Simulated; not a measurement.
# Dielectric response of LiF (001) films, part 6 of 7

Wanted: ε of rocksalt LiF (001) by finite fields on slabs, and the band edges against the vacuum where run.

Plane-wave DFT, PBE, built-in PAW (the session's first sound run).

So far, gap on the k-mesh (eV): step 2 (relaxation, 6 atoms, units 3) 6.83; step 31 (single point, 16 atoms, units 8, field -0.05 V/Å) 6.43; step 33 (field on, atoms free, 16 atoms, units 8, field 0.05 V/Å) 6.76; step 34 (relaxing in the field, 16 atoms, units 8, field -0.05 V/Å) 6.76; step 36 (relaxing the film, 20 atoms, units 10) 6.87.

### Step 38. Single point on the relaxed film, 20 atoms, units 10

The next thickness, treated alike, so that differences show the interior and the faces cancel.

input.yaml reads:

```yaml
crystal:
  lattice:
    - [2.84964033, 0.0, 0.0]
    - [0.0, 2.84964033, 0.0]
    - [0.0, 0.0, 36.135]
  atoms:
    - { symbol: Li, position: [0.5, 0.5, 0.2460682101] }
    - { symbol: F, position: [0.0, 0.0, 0.2441726715] }
    - { symbol: Li, position: [0.0, 0.0, 0.30112809] }
    - { symbol: F, position: [0.5, 0.5, 0.3014653657] }
    - { symbol: Li, position: [0.5, 0.5, 0.3581439825] }
    - { symbol: F, position: [0.0, 0.0, 0.3580910948] }
    - { symbol: Li, position: [0.0, 0.0, 0.4148547249] }
    - { symbol: F, position: [0.5, 0.5, 0.414855759] }
    - { symbol: Li, position: [0.5, 0.5, 0.4716190245] }
    - { symbol: F, position: [0.0, 0.0, 0.4716192872] }
    - { symbol: Li, position: [0.0, 0.0, 0.5283809738] }
    - { symbol: F, position: [0.5, 0.5, 0.5283807178] }
    - { symbol: Li, position: [0.5, 0.5, 0.5851452736] }
    - { symbol: F, position: [0.0, 0.0, 0.5851442438] }
    - { symbol: Li, position: [0.0, 0.0, 0.641856016] }
    - { symbol: F, position: [0.5, 0.5, 0.6419089041] }
    - { symbol: Li, position: [0.5, 0.5, 0.6988719094] }
    - { symbol: F, position: [0.0, 0.0, 0.6985346324] }
    - { symbol: Li, position: [0.0, 0.0, 0.7539317906] }
    - { symbol: F, position: [0.5, 0.5, 0.7558273283] }
kpoints:
  mp_grid: { grid: [10, 10, 1] }
hamiltonian:
  xc: pbe
scf:
  occupations: { method: fixed }
  convergence: { dr2_threshold: 1.0e-09 }
efield:
  axis: 3
  dipole_correction: true
  ramp_position: 0.97
  ramp_width: 0.06
output:
  eigenvalues: true
  dos: { projected: true, e_range: [-7, 7] }
  write_potential: true
  write_density: true
  volumetric_format: npy
checkpoint:
  write: end10.run
  compress: false
  write_wavefunctions: false
```

On the command line:

```bash
> dft run input.yaml --threads 4 --pin off --max-ram 16384MiB --backend cpu --events-out ev --progress --plain --runs-dir out
```

Numbers of over 12 decimals in the logs are rounded to 6 here.

What it wrote:

```text
[...]
Crystal: 20 atoms, lattice volume = 293.432 Å³
Basis set: ecut = 420 eV, 5765 PW (Γ)
Bands: 70, of which v1, the nominal top of the filled ones, is band 50 counted from 1 (49 counted from 0)
Symmetry: 8 space group operations
k-points: 21 of 100
[...]
k-point 1: bands = [... 46 lower, -2.9307, -2.9179, -2.8860, -2.8822, 4.2968, 4.3080, 5.2714, 5.9375, ... 16 higher]
  k-point 2: bands = [... 46 lower, -2.9897, -2.9639, -2.8504, -2.8493, 4.8185, 4.8285, 5.8211, 6.4827, ... 16 higher]
  k-point 20: bands = [... 46 lower, -3.6959, -3.6959, -3.1286, -3.1286, 11.5584, 11.5584, 11.8238, 11.8238, ... 16 higher]
[key lines of the parts left out:]
SCF converged after 9 iterations
Free energy (F): -10161.417682 eV
Fermi energy:    -2.751965 eV
Dipole field:    D = -0.000000 V/Å  (p = -0.000000 e·Å, saw-weighted, corrected)
Work function:   Φ+ = 7.6652 eV   Φ− = 7.6653 eV
```

Wall time 19 s (4 threads of Arm Neoverse V1, shared host); peak memory 0.95 GiB; 73 s of CPU time.

Running mean over 2.015 Å of the planar mean; the ramp of the sawtooth is left out. Table of electron's electrostatic potential energy less the highest filled level by z:

```
z (Å)  electron's electrostatic potential energy less the highest filled level (eV)
    4                                                                          7.67
    6                                                                          7.66
    8                                                                          3.20
   10                                                                         0.702
   12                                                                         0.812
   14                                                                         0.807
   16                                                                         0.809
   18                                                                         0.809
   20                                                                         0.801
   22                                                                         0.791
   24                                                                         0.788
   26                                                                         0.670
   28                                                                          2.42
   30                                                                          7.65
   32                                                                          7.67
```

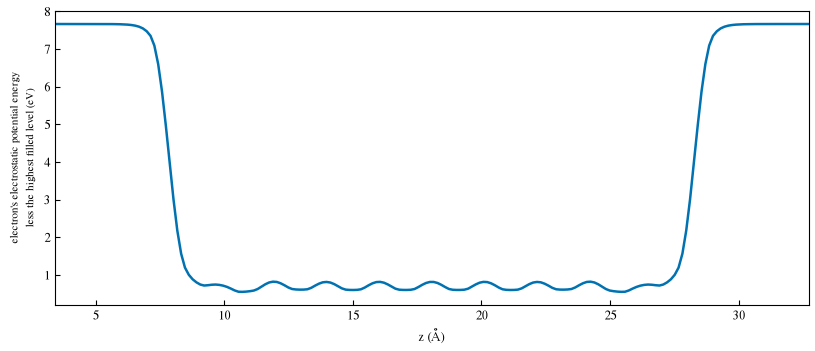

Electron's electrostatic potential energy less the highest filled level, plotted against z.

The gap is 6.87 eV, with the valence edge 7.67 eV and the conduction edge 0.80 eV under the upper vacuum level.

### Step 39. Single point, 20 atoms, units 10, field 0.05 V/Å

input.yaml, as its differences from that of step 38:

```diff
@@ -32,3 +32,3 @@
   occupations: { method: fixed }
-  convergence: { dr2_threshold: 1.0e-09 }
+  convergence: { dr2_threshold: 1.0e-10 }
 efield:
@@ -38,5 +38,4 @@
   ramp_width: 0.06
+  amplitude: 0.05
 output:
-  eigenvalues: true
-  dos: { projected: true, e_range: [-7, 7] }
   write_potential: true
@@ -44,5 +43 @@
   volumetric_format: npy
-checkpoint:
-  write: end10.run
-  compress: false
-  write_wavefunctions: false
```

What it wrote:

```text
[...]
Crystal: 20 atoms, lattice volume = 293.432 Å³
Basis set: ecut = 420 eV, 5765 PW (Γ)
Bands: 70, of which v1, the nominal top of the filled ones, is band 50 counted from 1 (49 counted from 0)
Symmetry: 8 space group operations
k-points: 21 of 100
[...]
k-point 0: bands = [... 46 lower, -2.9352, -2.8497, -2.6939, -2.6939, 3.8099, 4.4319, 4.9118, 5.8530, ... 16 higher]
  k-point 1: bands = [... 46 lower, -2.9266, -2.8955, -2.7625, -2.6785, 3.9885, 4.6104, 5.0960, 6.0393, ... 16 higher]
  k-point 2: bands = [... 46 lower, -2.9684, -2.9090, -2.8221, -2.6377, 4.5111, 5.1304, 5.6437, 6.5848, ... 16 higher]
  k-point 20: bands = [... 46 lower, -3.6256, -3.6138, -3.3523, -2.9048, 11.2917, 11.6472, 11.6472, 11.7937, ... 16 higher]
[key lines of the parts left out:]
SCF converged after 12 iterations
Free energy (F): -10161.418291 eV
Fermi energy:    -2.528139 eV
Dipole field:    D = 0.015042 V/Å  (p = 0.024392 e·Å, saw-weighted, corrected)
```

The job ended after 21 s (4 threads; peak memory 0.93 GiB; 81 s of CPU time).

The dipole is 0.0244 e·Å, and the gap on the mesh 6.338 eV.

### Step 40. Single point, 20 atoms, units 10, field -0.05 V/Å

input.yaml, as its differences from that of step 39:

```diff
@@ -38,3 +38,3 @@
   ramp_width: 0.06
-  amplitude: 0.05
+  amplitude: -0.05
 output:
```

What it wrote:

```text
[...]
Crystal: 20 atoms, lattice volume = 293.432 Å³
Basis set: ecut = 420 eV, 5765 PW (Γ)
Bands: 70, of which v1, the nominal top of the filled ones, is band 50 counted from 1 (49 counted from 0)
Symmetry: 8 space group operations
k-points: 21 of 100
[...]
k-point 0: bands = [... 46 lower, -2.9352, -2.8497, -2.6939, -2.6939, 3.8099, 4.4319, 4.9118, 5.8530, ... 16 higher]
  k-point 1: bands = [... 46 lower, -2.9266, -2.8955, -2.7625, -2.6785, 3.9885, 4.6104, 5.0960, 6.0393, ... 16 higher]
  k-point 2: bands = [... 46 lower, -2.9684, -2.9090, -2.8221, -2.6377, 4.5111, 5.1304, 5.6437, 6.5848, ... 16 higher]
  k-point 20: bands = [... 46 lower, -3.6256, -3.6138, -3.3523, -2.9048, 11.2917, 11.6472, 11.6472, 11.7937, ... 16 higher]
[key lines of the parts left out:]
SCF converged after 12 iterations
Free energy (F): -10161.418292 eV
Fermi energy:    -2.528142 eV
Dipole field:    D = -0.015042 V/Å  (p = -0.024392 e·Å, saw-weighted, corrected)
```

It took 21 s on 4 threads; peak memory 0.92 GiB.

The dipole is -0.0244 e·Å, and the gap on the mesh 6.338 eV.

### Step 41. Response with the atoms held, 20 atoms, units 10

This step: plane-wave DFT, PBE, built-in PAW; response to a field along the normal, atoms held.

Local field over the applied field, running mean. From the potentials at -0.05 and 0.05 V/Å; running mean over 2.015 Å, taken twice. The local field over applied field by z:

```
z (Å)  local field over applied field
    4                           1.000
    6                           0.977
    8                           0.647
   10                           0.474
   12                           0.487
   14                           0.486
   16                           0.486
   18                           0.486
   20                           0.486
   22                           0.486
   24                           0.487
   26                           0.476
   28                           0.618
   30                           0.970
```

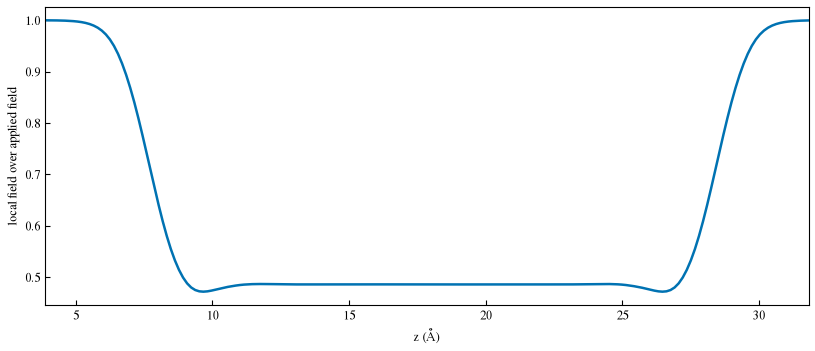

Local field over applied field against z.

The induced dipole is that of a conductor 10.87 Å thick.

### Step 42. Electronic ε from the series

This step: plane-wave DFT, PBE, built-in PAW; permittivity from the thickness series, atoms held.

Each added layer adds t(1 − 1/ε) to the dipole term, so the slope against thickness gives ε without a choice of where the film ends.

Numbers from this step:

```
slope                : 0.5139
intercept of the fit : 1.368 Å
ε of the interior    : 2.057
```

Table of equivalent conductor thickness by distance between the outer atoms:

```
distance between the outer atoms (Å)  equivalent conductor thickness (Å)
                                4.13                                3.50
                                6.18                                4.55
                                8.23                                 5.6
                               10.28                                6.65
                               14.39                                8.76
                               18.49                                10.9
```

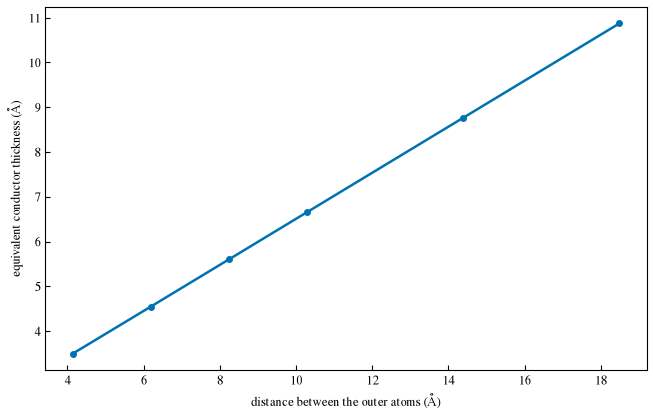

Equivalent conductor thickness against distance between the outer atoms.

By hand, from the thinnest and the thickest film: slope = (10.871 − 3.495) / (18.489 − 4.134) = 0.514, so ε = 1/(1 − 0.514) = 2.06.

### Step 43. Static ε from the series

This step: plane-wave DFT, PBE, built-in PAW; permittivity from the thickness series, atoms relaxed.

The same fit for the relaxed films. The nearer its slope lies to 1, the more ε hangs on small errors.

This step gave:

- slope: 0.9229
- intercept of the fit: 2.438 Å
- ε of the interior: 12.98

The equivalent conductor thickness by distance between the outer atoms:

```
distance between the outer atoms (Å)  equivalent conductor thickness (Å)
                                4.13                                6.26
                                8.24                                10.0
                               14.39                                15.7
```

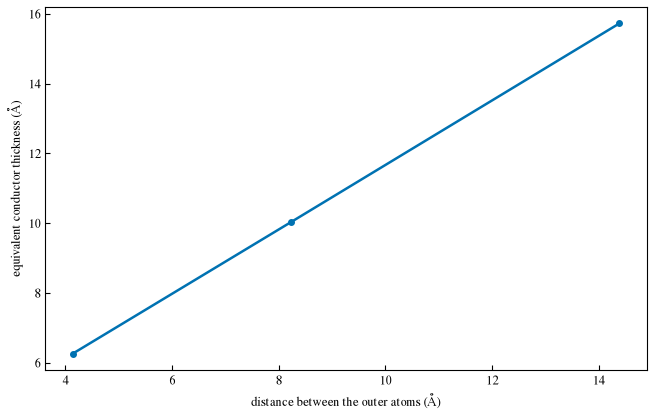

Equivalent conductor thickness, plotted against distance between the outer atoms.

By hand, from the thinnest and the thickest film: slope = (15.721 − 6.257) / (14.389 − 4.134) = 0.923, so ε = 1/(1 − 0.923) = 13.0. One nm of such a film has the capacitance of 3.9/13.0 = 0.30 nm of SiO₂ (its equivalent oxide thickness).

### Step 44. The bulk crystal

This step: plane-wave DFT, PBE, built-in PAW.

System of this step: rocksalt LiF. Symmetry: Fm-3m, No. 225, cubic system. The conventional cell has a = 4.030 Å, b = 4.030 Å, c = 4.030 Å, α = 90.00°, β = 90.00°, γ = 90.00°. Nearest to Li lie 6 F at 2.02 Å. Nearest to F lie 6 Li at 2.02 Å. Farther neighbours and most contacts between anions are not listed.

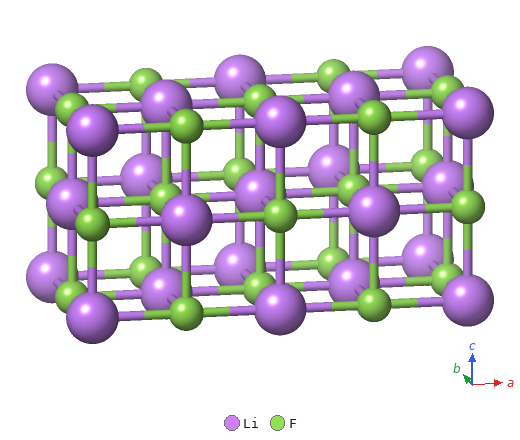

The cell of this step (lithium purple, fluorine green). 2×1×1 conventional cells are drawn. Some periodic images of atoms are drawn too.

Band edges are better read in the bulk than in a thin slab, where confinement and surface states shift them. The bulk run gives them against its mean potential.

input.yaml reads:

```yaml
crystal:
  lattice:
    - [0.0, 2.015, 2.015]
    - [2.015, 0.0, 2.015]
    - [2.015, 2.015, 0.0]
  atoms:
    - { symbol: Li, position: [0.0, 0.0, 0.0] }
    - { symbol: F, position: [0.5, 0.5, 0.5] }
kpoints:
  mp_grid: { grid: [12, 12, 12] }
  band_path: { path: [VBM, CBM], npoints: 1 }
hamiltonian:
  xc: pbe
scf:
  occupations: { method: fixed }
  convergence: { dr2_threshold: 1.0e-09 }
output:
  eigenvalues: true
checkpoint:
  write: bulk.run
  compress: false
  write_wavefunctions: false
```

What it wrote:

```text
[...]
Crystal: 2 atoms, lattice volume = 16.363 Å³
Basis set: ecut = 420 eV, 331 PW (Γ)
Bands: 9, of which v1, the nominal top of the filled ones, is band 5 counted from 1 (4 counted from 0)
Symmetry: 48 space group operations
[...]
k-points: 72 of 1728
[...]
SCF iter   1: F=—  HF=-1016.167981 eV  |F-HF|=—  |Δ(HF+E_count)|=         —  Δρ=1.01e-3  dr2=9.13e-5  ethr=1.77e-3  ⟨swp⟩=3.9  Hψ=3657  notcnv=0  defer=106
[...]
SCF iter   9: F=-1016.167787 eV  HF=-1016.167787 eV  |F-HF|=7.78e-11  |Δ(HF+E_count)|=  7.65e-10  Δρ=8.98e-7  dr2=9.11e-11  ethr=1.00e-11  ⟨swp⟩=2.0  Hψ=1224  notcnv=0
SCF 1 converged in 9 iterations: F = -1016.167787 eV  dr2 = 9.11e-11
[...]
SCF converged after 9 iterations
Free energy (F): -1016.167787 eV
[...]
Internal energy: -1016.167787 eV  (E = F + TS)
E sigma→0 (E₀):  -1016.167787 eV
Fermi energy:    0.986288 eV
[...]
--- Band table (eV; the first three rows and the last of 72) ---
[...]
```

It took 0.76 s on 4 threads; peak memory 0.24 GiB; 1.9 s of CPU time.

This step gave:

* gap on the k-mesh: 9.075 eV
* gap along the path: 9.074 eV
* smallest direct gap along the path: 9.076 eV
* gap, the smaller of path and mesh: 9.074 eV

The gap is 9.07 eV.

### Step 45. Band edges against the vacuum, levels PBE

This step: plane-wave DFT, PBE, built-in PAW; band edges against the vacuum, bulk levels by PBE.

System of this step: LiF (001), 10 units. The cell holds 20 atoms: 10 Li and 10 F. Its edges and angles: a = 2.850 Å, b = 2.850 Å, c = 36.135 Å, α = 90.0°, β = 90.0°, γ = 90.0°. It derives from LiF (rocksalt LiF). Vacuum lies along c.

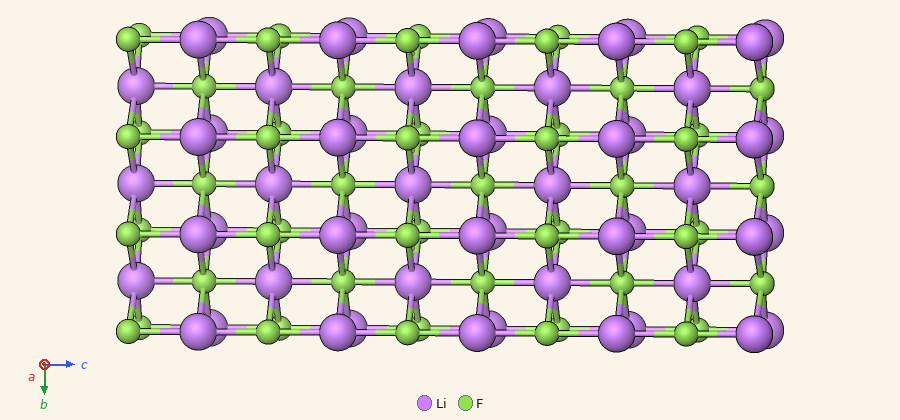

The cell of this step (lithium purple, fluorine green). 1×3×1 cells are drawn. Some periodic images of atoms are drawn too.

The averaged potential in the middle of the thickest slab ties the bulk's levels to the vacuum level.

align.yaml reads:

```yaml
surface:
  bulk: { run: bulk.run }
  slab: { run: end10.run, axis: 3 }
  face: plus
  period: 2.015
```

On the command line:

```bash
> dft align-bands align.yaml -- --threads 4 --pin off
```

What it wrote:

```text
plus face
ionisation energy 7.720 eV
electron affinity -1.354 eV
  bulk: levels by pbe on the potential of pbe; from 17.06 to 19.07 Å its average varies by 0.2156 eV and climbs by +0.0000; the bulk's density to 1.79 % (its layers are strained against the bulk's: take a thicker slab or side, or run the bulk at their strain)
  vacuum: slopes by 0.0001 eV/Å; line-up 6.9737 eV
  the slab's own level stands +0.055 eV from the bulk's
  of the slab's run: its band edges are its mesh's, and a band can turn off it. A run with kpoints.band_path: { path: [VBM, CBM], npoints: 1 } finds the zone's; the potential's macroscopic average varies by 0.2156 eV from 17.060 to 19.075 Å, more than 0.03 eV: the crystal is too thin there to have an interior, or the window reaches out of it, or the period is not the layers'
```

Wall time 0.07 s (4 threads).

Numbers from this step:

```yaml
ionisation_energy: 7.720 eV
electron_affinity: -1.354 eV
slab_level_shift: 0.05491 eV
```

Check by hand: ionisation energy less affinity, 7.72 − (-1.35) = 9.07 eV, is the bulk gap at this level.

The program warns that the averaged potential varies by 0.22 eV in the slab's middle, which these edges carry as an error.

### Step 46. The bulk with HSE06, k-mesh 8×8×8

This step: plane-wave DFT, HSE06, built-in PAW.

System of this step: rocksalt LiF. Symmetry: Fm-3m, No. 225, cubic system. The conventional cell has a = 4.030 Å, b = 4.030 Å, c = 4.030 Å, α = 90.00°, β = 90.00°, γ = 90.00°. Nearest to Li lie 6 F at 2.02 Å. Nearest to F lie 6 Li at 2.02 Å. Farther neighbours and most contacts between anions are not listed.

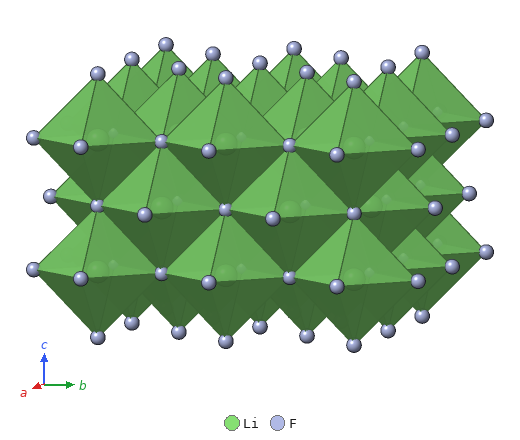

The cell of this step (lithium green, fluorine light blue). 2×2×1 conventional cells are drawn. Some periodic images of atoms are drawn too.

A hybrid functional removes part of the gap error, and is affordable in the small bulk cell.

input.yaml, the sections that differ from step 44:

```yaml
kpoints:
  mp_grid: { grid: [8, 8, 8] }
hamiltonian:
  xc: hse06
scf:
  occupations: { method: fixed }
  convergence: { dr2_threshold: 1.0e-08 }
checkpoint:
  write: bulk-hse.run
  compress: false
  write_wavefunctions: false
# crystal, output: as in step 44
```

On the command line:

```bash
> dft run input.yaml --threads 4 --pin off --max-ram 16384MiB --backend cpu --events-out ev --progress --plain --runs-dir out
```

What it wrote:

```text
[...]
davidson cushion auto → on  (no smearing: the cushion is to keep the highest requested band from converging to the state above it; pin scf.eigensolver.cushion to override)
Crystal: 2 atoms, lattice volume = 16.363 Å³
Basis set: ecut = 420 eV, 331 PW (Γ)
Bands: 9, of which v1, the nominal top of the filled ones, is band 5 counted from 1 (4 counted from 0)
Symmetry: 48 space group operations
[...]
k-points: 29 of 512
[...]
SCF iter   1: F=—  HF=-1016.167392 eV  |F-HF|=—  |Δ(HF+E_count)|=         —  Δρ=7.64e-4  dr2=4.57e-5  ethr=1.77e-3  ⟨swp⟩=2.0  Hψ=1946  notcnv=0
[...]
SCF iter   2: F=-1016.167531 eV  HF=-1016.167496 eV  |F-HF|=3.52e-5  |Δ(HF+E_count)|=   1.04e-4  Δρ=4.08e-4  dr2=8.28e-6  ethr=4.57e-7  ⟨swp⟩=3.9  Hψ=876  notcnv=0
SCF 1 stopped early in 2 iterations: F = -1016.167531 eV  dr2 = 8.28e-6
[...]
Exchange kernel: α = 0.2500, screened, ω = 0.2079 Å⁻¹, Wigner–Seitz truncation, v(0) = 1046.3205 eV·Å³, q-mesh 8×8×8, nearest image of the exchange supercell L = 22.80 Å, pair-density grid 12×12×12, without the augmentation charges, whose exchange is taken in its separable form by FFT convolution over the k-point mesh (sized by the pseudopotential files, 16×16×16 at the most), smooth part of the exact exchange by density-matrix convolution
Frozen-core exchange: fock
SCF iter   1: F=—  HF=-1016.118734 eV  |F-HF|=—  |Δ(HF+E_count)|=         —  Δρ=8.19e-3  dr2=1.07e-2  ethr=8.28e-7  ⟨swp⟩=5.2  Hψ=1245  notcnv=0
[...]
SCF iter   6: F=-1016.117905 eV  HF=-1016.117905 eV  |F-HF|=4.28e-8  |Δ(HF+E_count)|=   3.78e-6  Δρ=1.93e-5  dr2=2.00e-8  ethr=1.39e-10  ⟨swp⟩=4.0  Hψ=1668  notcnv=0
SCF 2 stopped early in 6 iterations: F = -1016.117905 eV  dr2 = 2.00e-8
[...]
hybrid outer 1: dexx = +2.555e-3 eV, tail = 3.83e-6 eV
[...]
Frozen-core exchange: fock
SCF iter   1: F=—  HF=-1016.118007 eV  |F-HF|=—  |Δ(HF+E_count)|=         —  Δρ=4.95e-5  dr2=1.92e-7  ethr=1.92e-7  ⟨swp⟩=3.0  Hψ=687  notcnv=0
[...]
SCF iter   2: F=-1016.118007 eV  HF=-1016.118007 eV  |F-HF|=1.09e-9  |Δ(HF+E_count)|=   2.14e-8  Δρ=8.71e-6  dr2=5.59e-9  ethr=2.76e-11  ⟨swp⟩=3.0  Hψ=1489  notcnv=0
SCF 3 converged in 2 iterations: F = -1016.118007 eV  dr2 = 5.59e-9
hybrid outer 2: dexx = +5.097e-8 eV, tail = 1.80e-8 eV, Δε = 1.15e-3 eV (about 8.95e-5 eV left of the loop's levels)
hybrid SCF converged: 2 outer / 8 inner (+2 warm-up), last move |dexx| = 5.10e-8 eV, tail = 1.80e-8 eV
[...]
Free energy (F): -1016.118007 eV
Frozen-core exchange: fock
[...]
Internal energy: -1016.118007 eV  (E = F + TS)
E sigma→0 (E₀):  -1016.118007 eV
Fermi energy:    -0.734115 eV
[...]
--- Band table (eV; the first three rows and the last of 29) ---
[...]
```

Wall time 3 s (4 threads); peak memory 0.79 GiB; 9 s of CPU time.

Numbers from this step:

| Item | Value |
| --- | --- |
| gap on the k-mesh | 11.38 eV |

The gap is 11.38 eV.

[end of part 6 of 7]

[Logs are printed without paths, hosts, clocks, repeated set-up lines and the standing remarks that a program may print on its own settings, such as how far it seeks lower states.]

[Hosts, paths, dates, database ids (printed as entryN), source tags and the programs' standing remarks are cut or masked in the printed files.]

[Maps of the electrostatic potential energy from the program leave out the sawtooth potential of an applied field or a dipole correction, so their vacuum need not be flat; planar profiles and work functions include it.]
